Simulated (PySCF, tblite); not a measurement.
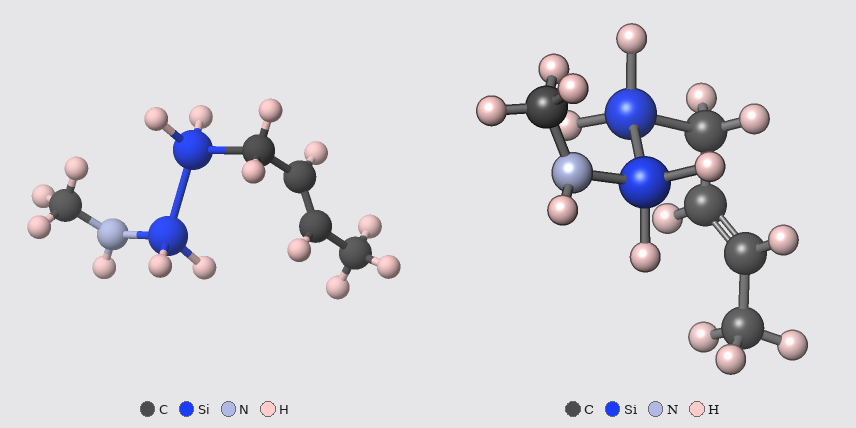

Two views of one molecule.

Computed geometry: GFN2-xTB optimisation. A GFN2-xTB frequency run at this geometry shows a minimum.

Question: Give the formula.

Answer: C₅H₁₅NSi₂, 23 atoms: 5 carbon, 15 hydrogen, 1 nitrogen and 2 silicon.

Question: How many bonds of each kind are drawn?

Answer: 10 C–H, 4 Si–H, 3 C–C, 1 C–Si, 1 Si–Si, 1 N–Si, 1 C–N, 1 N–H.

Question: Which point group does it belong to?

Answer: C1.

Question: Give a SMILES string for it.

Answer: C/C=C/C[SiH2][SiH2]NC

The parts below concern this one geometry. Atoms keep their numbers from picture to picture.

## Geometry

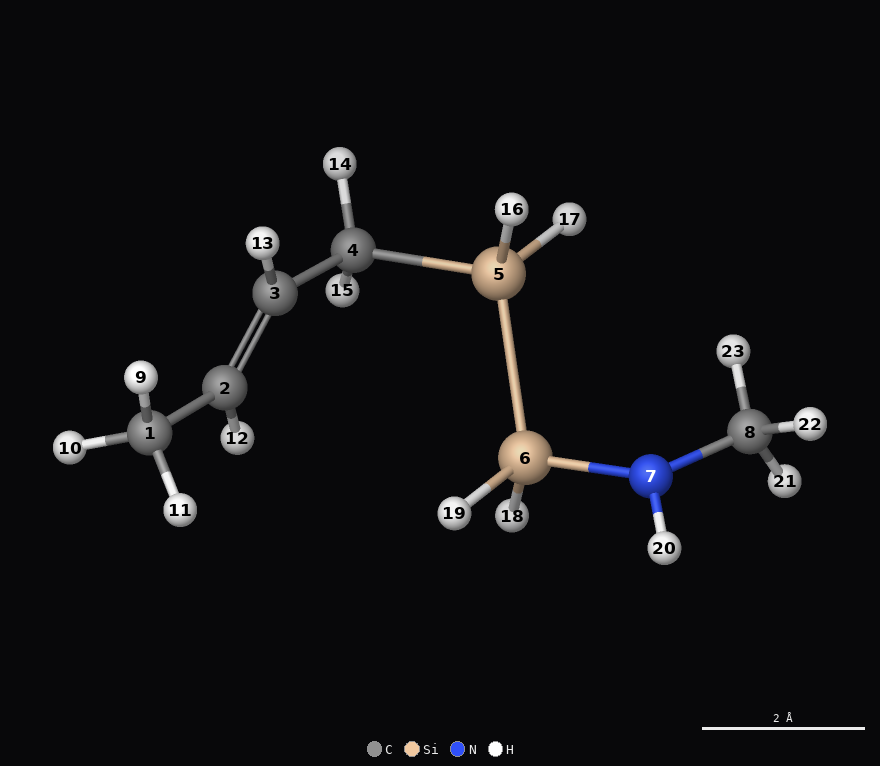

Numbered structure. A GFN2-xTB frequency run at this geometry shows a minimum.

Question: Describe the coordination of atom 3.

Answer: C3 has 3 neighbours (C2 at 1.32, C4 at 1.49, H13 at 1.08 Å); the arrangement is trigonal planar.

Question: How are the neighbours of atom 2 arranged?

Answer: C2 has 3 neighbours (C1 at 1.49, C3 at 1.32, H12 at 1.08 Å); the arrangement is trigonal planar.

Question: Describe the coordination of atom 1.

Answer: C1 has 4 neighbours (C2 at 1.49, H9 at 1.09, H10 at 1.09, H11 at 1.09 Å); the arrangement is tetrahedral.

Question: Describe the coordination of atom 5.

Answer: Si5 has 4 neighbours (C4 at 1.92, Si6 at 2.31, H16 at 1.47, H17 at 1.48 Å); the arrangement is tetrahedral.

Question: What is the dihedral angle C1–C2–C3–C4?

Answer: 177° in size, that is anti.

## NMR shielding

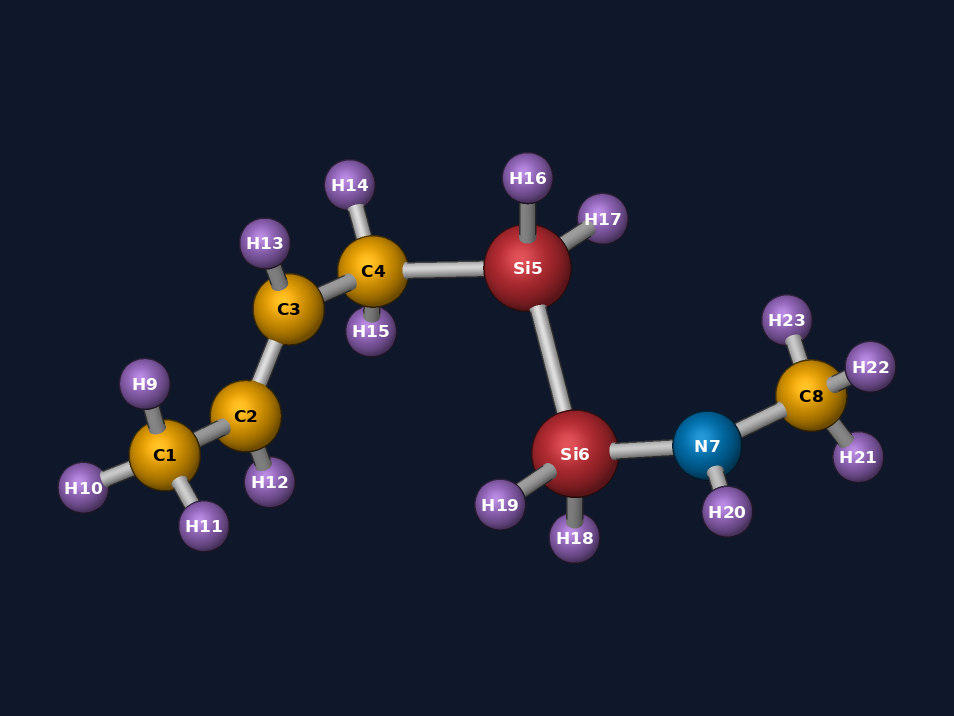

A GFN2-xTB frequency run at this geometry shows a minimum. Method: GIAO PBE0/pcSseg-1 NMR shielding, non-relativistic, gas phase (PySCF 2.14.0). Principal shieldings σ11 ≤ σ22 ≤ σ33, span Ω = σ33 − σ11, skew κ = 3(σiso − σ22)/Ω.

Give the shielding tensors of the N atoms.

```
atom    σ11    σ22    σ33   σiso     Ω     κ
  N7  222.0  248.3  310.8  260.4  88.8  0.41
```

Shieldings and span in ppm.

## Electronic properties

A GFN2-xTB frequency run at this geometry shows a minimum. Properties computed with PBE0/pcSseg-1, gas phase (PySCF 2.14.0).

Question: What is the dipole moment?

Answer: 0.84 D.

Question: What is the LUMO energy (Kohn–Sham orbital)?

Answer: −0.16 eV.

Question: Estimate the HOMO energy (Kohn–Sham orbital).

Answer: −6.54 eV.

## Charges

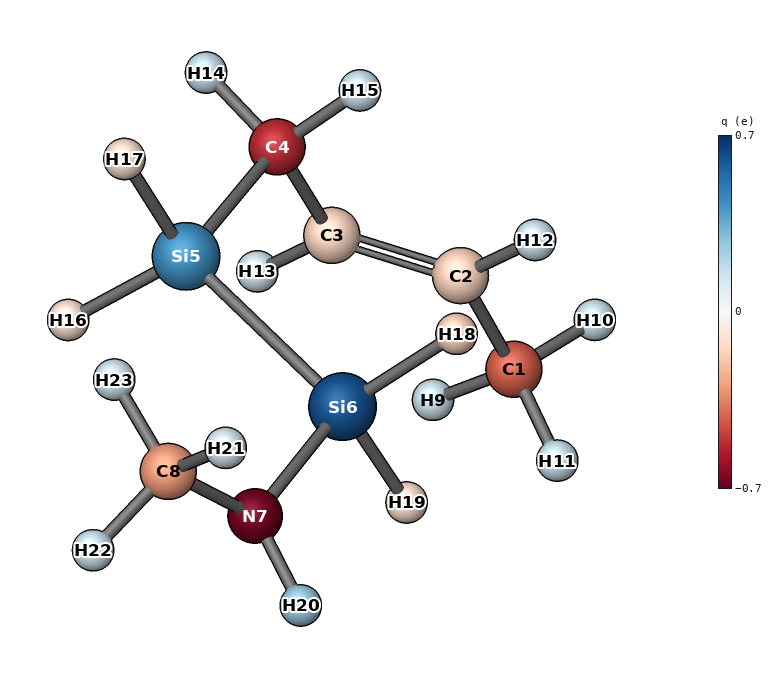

Atoms are coloured by their IAO charges. A GFN2-xTB frequency run at this geometry shows a minimum. Properties computed with PBE0/pcSseg-1, gas phase (PySCF 2.14.0).

Question: Which atom carries the highest charge (most positive or least negative)?

Answer: Si6 (0.60 e).

Question: And the lowest?

Answer: N7 (−0.67 e).

List the IAO charges.

| atom | value (e) |
| --- | --- |
| C1 | −0.42 |
| C2 | −0.16 |
| C3 | −0.15 |
| C4 | −0.52 |
| Si5 | 0.43 |
| Si6 | 0.60 |
| N7 | −0.67 |
| C8 | −0.29 |
| H9 | 0.14 |
| H10 | 0.15 |
| H11 | 0.15 |
| H12 | 0.13 |
| H13 | 0.14 |
| H14 | 0.15 |
| H15 | 0.15 |
| H16 | −0.10 |
| H17 | −0.11 |
| H18 | −0.16 |
| H19 | −0.11 |
| H20 | 0.25 |
| H21 | 0.12 |
| H22 | 0.14 |
| H23 | 0.14 |

The geometry is semi-empirical. Around Si such bond lengths and angles can be off by a tenth of an ångström or more and by several degrees, and values that hang on the shape move with them.

Wall times with 23 atoms in the input: PBE0/pcSseg-1 NMR shielding in PySCF, 1.7 min, on one thread of Arm Neoverse N1. The hosts were shared with other jobs, which can slow a run.
